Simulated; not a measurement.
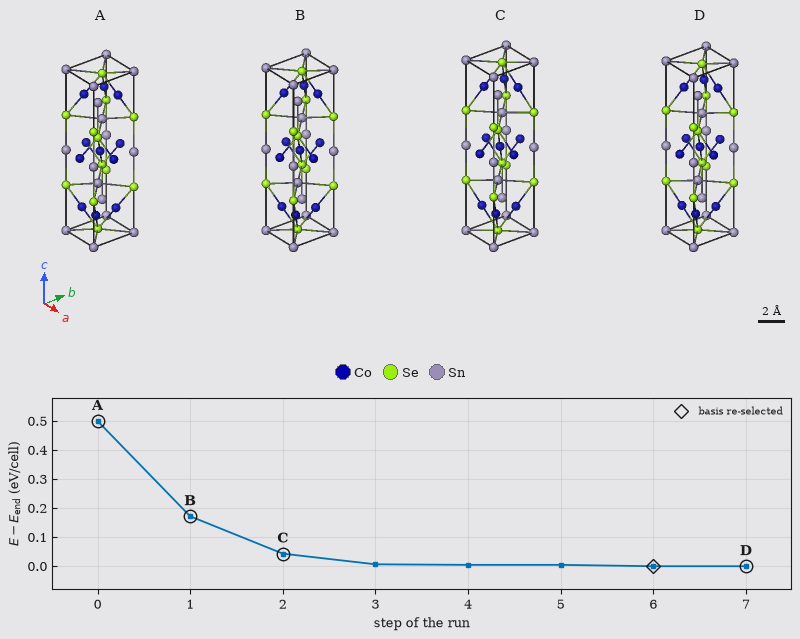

Frames of a relaxation of solid Co$_{3}$Sn$_{2}$Se$_{2}$ (a generated structure, set up in R-3m), marked on the history of the run. Style: ball-and-stick. Shown: the conventional cell (3 times the calculation's cell), slightly off an axis. Lengths and directions refer to the drawn axes.

These are results of DFT, PAW plane waves, PBEsol (with Hubbard U), not measurements.

The input:
```yaml
crystal:
  lattice:
    - [2.722571, 4.715627, 0.0]
    - [-2.722571, 4.715627, 0.0]
    - [0.0, -3.143748, 4.447466]
  atoms:
    - { symbol: Co, position: [0.0, 0.0, 0.5], spin: 1.0 }
    - { symbol: Co, position: [0.5, 0.0, 0.5], spin: 1.0 }
    - { symbol: Co, position: [0.0, 0.5, 0.5], spin: 1.0 }
    - { symbol: Se, position: [0.283, 0.283, 0.849] }
    - { symbol: Se, position: [0.717, 0.717, 0.151] }
    - { symbol: Sn, position: [0.5, 0.5, 0.5] }
    - { symbol: Sn, position: [0.0, 0.0, 0.0] }
kpoints:
  mp_grid: { grid: [4, 4, 4], shift: [0, 0, 0] }
magnetization:
  spin_polarized: true
scf:
  occupations: { method: fermi_dirac, width: 0.0309 }
hamiltonian:
  pseudopotentials: { kind: paw }
  xc: pbesol
  hubbard:
    projectors: all-electron-ortho-atomic
    sites: [{ species: Co, l: d, u_eff: 3.86 }]
    double_counting: amf
basis:
  ecutwfc: 420
output:
  forces: true
  stress: true
  eigenvalues: true
relax:
  max_steps: 40
  cell: {}
```

Run as
```bash
dft run input.yaml --threads 1 --pin off --max-ram 2560MiB --backend cpu --events-out ev --progress --plain --runs-dir out
```

### What happens along the run?

The run was cut off at its time limit before the relaxation converged, so the last structure is only a point on the way. After 6 accepted moves (7 points after the start) the energy has fallen by 0.500 eV per cell of the calculation. The largest force component goes from 1.8 to 0.00073 eV/Å. Pressure: 4.48 GPa at the start and 0.00 GPa at the end. At 1 point the geometry stayed and the basis and grid were re-selected for the new cell (energy shift of 4.7 meV per cell of the calculation at most each time). The largest moves relative to the cell, 0.12 Å, are those of Se4 and Se5. Se5 goes along −c. Sn and Co stay in place. Cell: a = b 5.445 → 5.433 Å (−0.2 %), c 13.342 → 14.035 Å (+5.2 %). Volume +4.7 %. Among the contacts that change: Co1–Se4 2.209 → 2.352 Å, Se4–Sn6 2.895 → 2.925 Å, Se4–Sn7 3.215 → 3.191 Å. The space group stays R-3m (No. 166). Energy changes below include the shifts from bases selected anew. From step 0 to 1: Se atoms move most (0.06 Å), energy −0.328 eV per cell of the calculation. From step 1 to 2: Se atoms move most (0.11 Å), volume +5.9 %, energy −0.129 eV per cell of the calculation. From step 2 to 7: Se atoms move most (0.05 Å), volume −1.1 %, energy −43.4 meV per cell of the calculation.

```
step  E − E(0), meV/atom  largest force component, eV/Å  pressure, GPa  volume, Å³/atom                      note
   0                0.00                         1.8261           4.48           16.314                          
   1              -46.89                         1.0403           6.57           16.309                          
   2              -65.27                         0.5952          -1.61           17.272                          
   3              -70.52                         0.1492          -0.18           17.074                          
   4              -70.79                         0.0009           0.07           17.058                          
   5              -70.79                         0.0016           0.02           17.068                          
   6              -71.47                         0.0029           0.08           17.068  same geometry, new basis
   7              -71.47                         0.0007           0.00           17.086
```

Time and hardware: the run behind this (7 atoms in its input) was stopped at its time limit after 17 min of wall time on one thread of Arm Neoverse V1, with a peak memory of 1 GiB. The host was shared with other jobs. The program was a development build.
